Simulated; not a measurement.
Nudged elastic band of CH5NOSSi

- system: CH5NOSSi
- method: RKS PBE0/6-31G

One setting was made poor on purpose. It belongs to a series of runs on one base structure; here: band between the two ends. Figures and captions count atoms from 1; the log counts them from 0 in places.

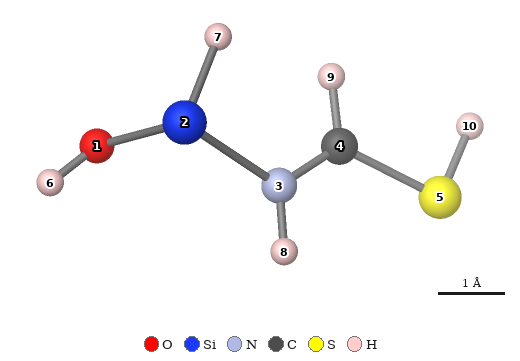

Fig. 1: The input geometry (ball-and-stick view, seen at a tilt; atoms are numbered from 1 in the order of the input).

Input
```yaml
crystal:
  periodic: [false, false, false]
  atoms:
    - { symbol: O, position_ang: [-1.388432, -0.463045, 2.18509] }
    - { symbol: Si, position_ang: [0.338236, -0.580655, 1.77583] }
    - { symbol: "N", position_ang: [0.098069, -0.631686, -0.228659] }
    - { symbol: C, position_ang: [0.378548, 0.350098, -1.006779] }
    - { symbol: S, position_ang: [0.603395, 0.209553, -2.792968] }
    - { symbol: H, position_ang: [-1.758225, -1.213552, 2.675995] }
    - { symbol: H, position_ang: [0.621579, 0.943386, 1.606503] }
    - { symbol: H, position_ang: [-0.1045, -1.544994, -0.632447] }
    - { symbol: H, position_ang: [0.542733, 1.326155, -0.559609] }
    - { symbol: H, position_ang: [0.751696, 1.553741, -3.019955] }
basis:
  gaussian: { orbitals: "6-31G" }
hamiltonian:
  xc: pbe0
neb:
  order_check: false
  images: 5
  f_tol: 0.2
  max_iterations: 56
  final_atoms:
    - { symbol: O, position_ang: [-1.12744881, -1.09232682, 2.31803277] }
    - { symbol: Si, position_ang: [0.49802539, -0.66197136, 1.79364109] }
    - { symbol: "N", position_ang: [0.11528854, -0.63259176, -0.20103689] }
    - { symbol: C, position_ang: [0.36238176, 0.35015003, -0.99022063] }
    - { symbol: S, position_ang: [0.55609425, 0.2054486, -2.78052184] }
    - { symbol: H, position_ang: [-1.86868045, -0.46720978, 2.29421515] }
    - { symbol: H, position_ang: [0.42071558, 0.91871663, 1.73559365] }
    - { symbol: H, position_ang: [-0.07437523, -1.55359664, -0.59636661] }
    - { symbol: H, position_ang: [0.5217013, 1.33169018, -0.55329099] }
    - { symbol: H, position_ang: [0.67939667, 1.55069192, -3.0170447] }
  initial_path:
    images:
      - { positions_ang: [[-1.388432, -0.463045, 2.18509], [0.338236, -0.580655, 1.77583], [0.098069, -0.631686, -0.228659], [0.378548, 0.350098, -1.006779], [0.603395, 0.209553, -2.792968], [-1.758225, -1.213552, 2.675995], [0.621579, 0.943386, 1.606503], [-0.1045, -1.544994, -0.632447], [0.542733, 1.326155, -0.559609], [0.751696, 1.553741, -3.019955]] }
      - { positions_ang: [[-1.27697102, -0.29535962, 2.09250234], [0.30495575, -0.50472349, 1.52084301], [-0.04709513, -0.77199763, -0.26726024], [0.12351216, 0.24679733, -1.06626417], [0.74125523, 0.29854872, -2.55035058], [-1.6055336, -1.02163529, 2.64500447], [0.84554884, 0.86676161, 1.40456079], [0.06370133, -1.59690299, -0.6650176], [-0.0144633, 1.17307461, -0.6689328], [0.94818873, 1.55443775, -2.44208422]] }
      - { positions_ang: [[-1.16551003, -0.12767423, 1.99991468], [0.27167549, -0.42879197, 1.26585603], [-0.19225926, -0.91230927, -0.30586147], [-0.13152368, 0.14349666, -1.12574934], [0.87911546, 0.38754445, -2.30773316], [-1.45284219, -0.82971858, 2.61401393], [1.06951868, 0.79013722, 1.20261859], [0.23190266, -1.64881198, -0.69758821], [-0.57165961, 1.01999422, -0.7782566], [1.14468147, 1.55513449, -1.86421345]] }
      - { positions_ang: [[-1.05404905, 0.04001115, 1.90732702], [0.23839524, -0.35286046, 1.01086904], [-0.3374234, -1.0526209, -0.34446271], [-0.38655952, 0.04019598, -1.18523452], [1.0169757, 0.47654017, -2.06511574], [-1.30015079, -0.63780187, 2.5830234], [1.29348853, 0.71351283, 1.00067638], [0.40010399, -1.70072097, -0.73015881], [-1.12885591, 0.86691383, -0.8875804], [1.3411742, 1.55583124, -1.28634267]] }
      - { positions_ang: [[-1.07851563, -0.33743484, 2.04422894], [0.32493862, -0.45589743, 1.27179306], [-0.18651942, -0.91261119, -0.2966541], [-0.13691242, 0.143514, -1.12022989], [0.86334855, 0.38617632, -2.30358444], [-1.48966067, -0.58093784, 2.48675399], [1.00256421, 0.7819141, 1.2456488], [0.24194425, -1.65167953, -0.68556141], [-0.57867017, 1.02183928, -0.7761506], [1.12058169, 1.55411813, -1.86324335]] }
      - { positions_ang: [[-1.10298222, -0.71488083, 2.18113086], [0.411482, -0.55893439, 1.53271707], [-0.03561544, -0.77260147, -0.2488455], [0.11273467, 0.24683202, -1.05522526], [0.7097214, 0.29581246, -2.54205314], [-1.67917056, -0.52407381, 2.39048457], [0.71163989, 0.85031536, 1.49062122], [0.08378451, -1.60263808, -0.64096401], [-0.02848444, 1.17676473, -0.66472079], [0.89998918, 1.55240502, -2.44014402]] }
      - { positions_ang: [[-1.12744881, -1.09232682, 2.31803277], [0.49802539, -0.66197136, 1.79364109], [0.11528854, -0.63259176, -0.20103689], [0.36238176, 0.35015003, -0.99022063], [0.55609425, 0.2054486, -2.78052184], [-1.86868045, -0.46720978, 2.29421515], [0.42071558, 0.91871663, 1.73559365], [-0.07437523, -1.55359664, -0.59636661], [0.5217013, 1.33169018, -0.55329099], [0.67939667, 1.55069192, -3.0170447]] }
```

Run as:
```bash
dft run input.yaml --threads 1 --pin off --max-ram 2048MiB --backend cpu --events-out ev --progress --plain --runs-dir out
```

What the program printed
```
Engine: dft, x86_64-unknown-linux-gnu
Functional definition: PBE0
  parameter a = 0.25
  parameter kappa = 0.804
  parameter beta = 0.06672455060314922
  exchange = (1 - a)*pbe_x(kappa = kappa, mu = beta*pi^2/3) + a*exact_x
  correlation = pbe_c(beta = beta)
842 factors; integrals over basis functions are off by at most 2.1e-4 eV
mean field evaluation 1: about -23344.1776 eV, gradient 6.0e1 eV
mean field evaluation 2: about -23251.7796 eV, gradient 1.6e2 eV
mean field evaluation 4: about -23350.9279 eV, gradient 1.2e1 eV
mean field evaluation 8: about -23351.3091 eV, gradient 1.5e-1 eV
mean field evaluation 16: about -23351.3676 eV, gradient 5.3e-5 eV
mean field -23351.36758919 eV, -858.1469307773 hartree, gradient 5.3e-5 eV, S^2 0.000000; 0 other end points of the search recorded, 0 dependent functions left out
the calculation of the forces begins
reference -23351.36761705 eV, -858.1469318012 hartree; 28, 28 occupied and 35, 35 virtual orbitals, 842 factors
842 factors; integrals over basis functions are off by at most 2.1e-4 eV
mean field evaluation 32: about -23351.3219 eV, gradient 2.4e-4 eV
mean field -23351.32190786 eV, -858.1452520193 hartree, gradient 5.2e-5 eV, S^2 0.000000; 0 other end points of the search recorded, 0 dependent functions left out
[... from here on the field's lines of each further geometry are left out, up to the last ...]
NEB iter   1: max|band force component| = 5.285e1 eV/Å  barrier→ = 8.8759 eV  barrier← = 8.8302 eV  Δτ_max = 0.1990 Å  (192 SCF iters)
NEB iter   2: max|band force component| = 6.222e0 eV/Å  barrier→ = 1.9326 eV  barrier← = 1.8869 eV  Δτ_max = 0.2000 Å  (162 SCF iters)
NEB iter   3: max|band force component| = 3.444e0 eV/Å  barrier→ = 1.0019 eV  barrier← = 0.9562 eV  Δτ_max = 0.1982 Å  (154 SCF iters)
NEB iter   4: max|band force component| = 1.408e0 eV/Å  barrier→ = 0.7722 eV  barrier← = 0.7265 eV  Δτ_max = 0.2000 Å  (157 SCF iters)
NEB iter   5: max|band force component| = 8.678e-1 eV/Å  barrier→ = 0.5455 eV  barrier← = 0.4998 eV  Δτ_max = 0.2000 Å  (164 SCF iters)
NEB iter   6: max|band force component| = 1.127e0 eV/Å  barrier→ = 0.4700 eV  barrier← = 0.4243 eV  Δτ_max = 0.1009 Å  (155 SCF iters)
NEB iter   7: max|band force component| = 1.062e0 eV/Å  barrier→ = 0.4191 eV  barrier← = 0.3735 eV  Δτ_max = 0.1005 Å  (158 SCF iters)
NEB iter   8: max|band force component| = 9.940e-1 eV/Å  barrier→ = 0.4093 eV  barrier← = 0.3636 eV  Δτ_max = 0.1991 Å  (156 SCF iters)
NEB iter   9: max|band force component| = 1.497e0 eV/Å  barrier→ = 0.3357 eV  barrier← = 0.2900 eV  Δτ_max = 0.1995 Å  (153 SCF iters)
NEB iter  10: max|band force component| = 2.093e0 eV/Å  barrier→ = 0.3281 eV  barrier← = 0.2824 eV  Δτ_max = 0.2000 Å  (155 SCF iters)
NEB iter  11: max|band force component| = 2.158e0 eV/Å  barrier→ = 0.4361 eV  barrier← = 0.3904 eV  Δτ_max = 0.2000 Å  (162 SCF iters)
NEB iter  12: max|band force component| = 1.905e0 eV/Å  barrier→ = 0.3633 eV  barrier← = 0.3176 eV  Δτ_max = 0.1932 Å  (154 SCF iters)
NEB iter  13: max|band force component| = 1.089e0 eV/Å  barrier→ = 0.2204 eV  barrier← = 0.1748 eV  Δτ_max = 0.1640 Å  (155 SCF iters)
NEB iter  14: max|band force component| = 1.246e0 eV/Å  barrier→ = 0.2243 eV  barrier← = 0.1786 eV  Δτ_max = 0.1784 Å  (156 SCF iters)
NEB iter  15: max|band force component| = 1.327e0 eV/Å  barrier→ = 0.2447 eV  barrier← = 0.1990 eV  Δτ_max = 0.2000 Å  (154 SCF iters)
NEB iter  16: max|band force component| = 1.609e0 eV/Å  barrier→ = 0.2958 eV  barrier← = 0.2501 eV  Δτ_max = 0.1969 Å  (155 SCF iters)
NEB iter  17: max|band force component| = 1.000e0 eV/Å  barrier→ = 0.2824 eV  barrier← = 0.2367 eV  Δτ_max = 0.1880 Å  (163 SCF iters)
NEB iter  18: max|band force component| = 1.239e0 eV/Å  barrier→ = 0.2665 eV  barrier← = 0.2208 eV  Δτ_max = 0.0999 Å  (154 SCF iters)
NEB iter  19: max|band force component| = 6.586e-1 eV/Å  barrier→ = 0.2032 eV  barrier← = 0.1575 eV  Δτ_max = 0.1006 Å  (156 SCF iters)
NEB iter  20: max|band force component| = 4.254e-1 eV/Å  barrier→ = 0.1638 eV  barrier← = 0.1181 eV  CI = image 3  Δτ_max = 0.1997 Å  (156 SCF iters)
NEB iter  21: max|band force component| = 6.925e-1 eV/Å  barrier→ = 0.1813 eV  barrier← = 0.1357 eV  CI = image 3  Δτ_max = 0.0486 Å  (155 SCF iters)
NEB iter  22: max|band force component| = 4.209e-1 eV/Å  barrier→ = 0.1687 eV  barrier← = 0.1231 eV  CI = image 3  Δτ_max = 0.0639 Å  (157 SCF iters)
NEB iter  23: max|band force component| = 2.266e-1 eV/Å  barrier→ = 0.1661 eV  barrier← = 0.1204 eV  CI = image 3  Δτ_max = 0.0789 Å  (145 SCF iters)
NEB iter  24: max|band force component| = 6.689e-2 eV/Å  barrier→ = 0.1621 eV  barrier← = 0.1165 eV  CI = image 3  Δτ_max = 0.1003 Å  (152 SCF iters)
the calculation of the forces begins
reference -23351.31641393 eV, -858.1450501211 hartree; 28, 28 occupied and 35, 35 virtual orbitals, 842 factors
842 factors; integrals over basis functions are off by at most 2.0e-4 eV
mean field evaluation 1024: about -23351.2119 eV, gradient 3.0e-4 eV
mean field -23351.21193049 eV, -858.1412104255 hartree, gradient 2.2e-5 eV, S^2 0.000000; 1 other end points of the search recorded, 0 dependent functions left out
the calculation of the forces begins
reference -23351.21195743 eV, -858.1412114156 hartree; 28, 28 occupied and 35, 35 virtual orbitals, 842 factors
NEB iter  25: max|band force component| = 1.721e-1 eV/Å  barrier→ = 0.1557 eV  barrier← = 0.1100 eV  CI = image 3  Δτ_max = 0.0000 Å  (178 SCF iters)
```

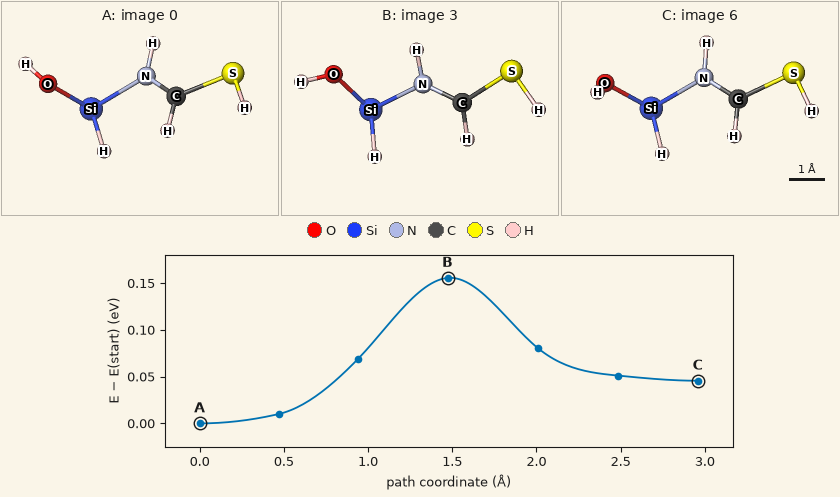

Fig. 2: Images of the last band (counted from 0; ball-and-stick, seen at a tilt) above the energy along the path; the line is a cubic interpolation that uses the forces. The highest image is number 3, 0.156 eV above the start and 0.110 eV above the end (the climbing image); the end lies 0.046 eV above the start. The path is 2.96 Å long. The band converged in 25 iterations.

```
Total energy: -23351.21195743 eV, -858.1412114156 hartree
Atom 0 at    -1.257736    -1.202752     1.904214 Å, force    -0.071087     0.015199    -0.014505 eV/Å
Atom 1 at     0.362595    -0.463009     1.797989 Å, force     0.052403     0.053439     0.028937 eV/Å
Atom 2 at     0.079839    -0.406394    -0.158952 Å, force     0.020764     0.070545     0.000671 eV/Å
Atom 3 at     0.542808     0.421428    -1.022355 Å, force     0.028677    -0.074359    -0.022757 eV/Å
Atom 4 at     0.505926     0.160127    -2.807520 Å, force    -0.026164     0.001920     0.007035 eV/Å
Atom 5 at    -1.818784    -1.136283     2.689572 Å, force     0.049895    -0.013590    -0.037268 eV/Å
Atom 6 at     0.069715     1.090079     1.867119 Å, force    -0.030523    -0.047772     0.034426 eV/Å
Atom 7 at    -0.441947    -1.231641    -0.458867 Å, force    -0.010935     0.009978     0.009824 eV/Å
Atom 8 at     1.040856     1.320857    -0.673494 Å, force    -0.017535    -0.019613     0.003314 eV/Å
Atom 9 at     0.999828     1.396589    -3.134705 Å, force     0.004504     0.004255    -0.009677 eV/Å
Dipole moment:     0.067447     0.546524    -0.794324 e Å
this run last wrote the band of iteration 25 to [file]; this run last wrote the band within `neb.f_tol` of iteration 24 to [file]
```

The last band as extended XYZ (Å, eV, eV/Å)
```
10
Properties=species:S:1:pos:R:3:forces:R:3 image=0 energy=-23351.36759
O    -1.3884   -0.4630    2.1851    0.0041   0.0000   0.0001
Si    0.3382   -0.5807    1.7758   -0.0035   0.0008   0.0001
N     0.0981   -0.6317   -0.2287   -0.0031  -0.0052   0.0101
C     0.3785    0.3501   -1.0068    0.0052   0.0047  -0.0070
S     0.6034    0.2096   -2.7930    0.0002  -0.0004  -0.0032
H    -1.7582   -1.2136    2.6760   -0.0004  -0.0004   0.0003
H     0.6216    0.9434    1.6065    0.0000   0.0005   0.0005
H    -0.1045   -1.5450   -0.6324    0.0000   0.0021  -0.0039
H     0.5427    1.3262   -0.5596   -0.0027  -0.0015   0.0024
H     0.7517    1.5537   -3.0200    0.0000  -0.0007   0.0005
10
Properties=species:S:1:pos:R:3:forces:R:3 image=1 energy=-23351.35755
O    -1.4088   -0.6066    2.1365   -0.0014   0.0250   0.0258
Si    0.3361   -0.5264    1.7897   -0.0029  -0.0015  -0.0154
N     0.0736   -0.5379   -0.1987   -0.0137  -0.0168   0.0192
C     0.4431    0.3820   -1.0136    0.0149  -0.0008  -0.0043
S     0.5352    0.1762   -2.8042    0.0079   0.0021  -0.0045
H    -1.6931   -1.3651    2.6700   -0.0008  -0.0066  -0.0076
H     0.5012    1.0201    1.6814    0.0098  -0.0046  -0.0061
H    -0.2879   -1.4149   -0.5716    0.0095  -0.0081  -0.0123
H     0.7714    1.3322   -0.6029   -0.0262   0.0062   0.0005
H     0.8123    1.4896   -3.0836    0.0028   0.0051   0.0047
10
Properties=species:S:1:pos:R:3:forces:R:3 image=2 energy=-23351.29904
O    -1.3983   -0.8711    1.9318   -0.0893   0.1682   0.0061
Si    0.3441   -0.4991    1.7941   -0.0422  -0.0052   0.0345
N     0.0977   -0.4707   -0.1662   -0.0189  -0.0140   0.0040
C     0.5102    0.4023   -1.0108    0.0450   0.0146  -0.0311
S     0.4843    0.1752   -2.7999   -0.0010  -0.0086   0.0028
H    -1.7134   -1.3336    2.7211    0.0933  -0.1396  -0.0221
H     0.3432    1.0681    1.7799    0.0315   0.0000  -0.0383
H    -0.3833   -1.3058   -0.5005    0.0021  -0.0117   0.0182
H     0.9481    1.3230   -0.6384   -0.0218  -0.0007   0.0201
H     0.8504    1.4605   -3.1080    0.0014  -0.0030   0.0057
10
Properties=species:S:1:pos:R:3:forces:R:3 image=3 energy=-23351.21193
O    -1.2577   -1.2028    1.9042   -0.0711   0.0152  -0.0145
Si    0.3626   -0.4630    1.7980    0.0524   0.0534   0.0289
N     0.0798   -0.4064   -0.1590    0.0208   0.0705   0.0007
C     0.5428    0.4214   -1.0224    0.0287  -0.0744  -0.0228
S     0.5059    0.1601   -2.8075   -0.0262   0.0019   0.0070
H    -1.8188   -1.1363    2.6896    0.0499  -0.0136  -0.0373
H     0.0697    1.0901    1.8671   -0.0305  -0.0478   0.0344
H    -0.4419   -1.2316   -0.4589   -0.0109   0.0100   0.0098
H     1.0409    1.3209   -0.6735   -0.0175  -0.0196   0.0033
H     0.9998    1.3966   -3.1347    0.0045   0.0043  -0.0097
10
Properties=species:S:1:pos:R:3:forces:R:3 image=4 energy=-23351.28684
O    -1.1009   -1.2965    2.1418    0.0542  -0.1377   0.0888
Si    0.4651   -0.5620    1.7925    0.0315   0.0277   0.0366
N     0.0643   -0.4339   -0.1708   -0.0290   0.0039  -0.0556
C     0.4849    0.4216   -1.0289    0.0301  -0.0248  -0.0588
S     0.4619    0.1739   -2.8196   -0.0155   0.0297   0.0243
H    -1.8809   -0.8356    2.4794   -0.0110   0.1314  -0.1113
H     0.1722    0.9844    1.9145   -0.0242  -0.0208   0.0683
H    -0.3954   -1.2863   -0.4941   -0.0193  -0.0109   0.0012
H     0.9453    1.3376   -0.6735   -0.0216   0.0211   0.0119
H     0.8665    1.4458   -3.1382    0.0048  -0.0196  -0.0055
10
Properties=species:S:1:pos:R:3:forces:R:3 image=5 energy=-23351.31639
O    -1.0714   -1.2069    2.2688    0.0022   0.0147   0.0016
Si    0.5102   -0.5615    1.8238   -0.0029  -0.0002   0.0037
N     0.1116   -0.5287   -0.1637    0.0010   0.0020  -0.0105
C     0.4162    0.3855   -1.0117   -0.0089  -0.0022   0.0035
S     0.4823    0.1427   -2.8005    0.0004   0.0041   0.0075
H    -1.8691   -0.6559    2.2995    0.0042   0.0018  -0.0098
H     0.2530    0.9980    1.8419    0.0046  -0.0086   0.0013
H    -0.1916   -1.4422   -0.5033    0.0061  -0.0084  -0.0009
H     0.7008    1.3651   -0.6394   -0.0071  -0.0033   0.0003
H     0.7412    1.4530   -3.1123    0.0004   0.0001   0.0034
10
Properties=species:S:1:pos:R:3:forces:R:3 image=6 energy=-23351.32191
O    -1.1274   -1.0923    2.3180   -0.0037  -0.0002  -0.0001
Si    0.4980   -0.6620    1.7936    0.0052  -0.0021   0.0024
N     0.1153   -0.6326   -0.2010   -0.0020   0.0070  -0.0017
C     0.3624    0.3502   -0.9902   -0.0001  -0.0145  -0.0050
S     0.5561    0.2054   -2.7805   -0.0013   0.0021   0.0036
H    -1.8687   -0.4672    2.2942    0.0005  -0.0001   0.0001
H     0.4207    0.9187    1.7356   -0.0006   0.0030   0.0013
H    -0.0744   -1.5536   -0.5964    0.0013  -0.0002  -0.0017
H     0.5217    1.3317   -0.5533    0.0003   0.0045   0.0009
H     0.6794    1.5507   -3.0170    0.0005   0.0005   0.0003
```

Key numbers

```csv
quantity,value
outcome,converged
"highest image above the start",0.156 eV
"highest image above the end",0.110 eV
hardware,"1 thread of Intel Xeon @ 2.70GHz, 189 GiB of memory available, shared host"
wall time,7.1 min
peak memory,0.16 GiB
```

Remarks

A deliberately poor setting: loose force. Whether the highest image is a saddle point, and of what order, was not checked.
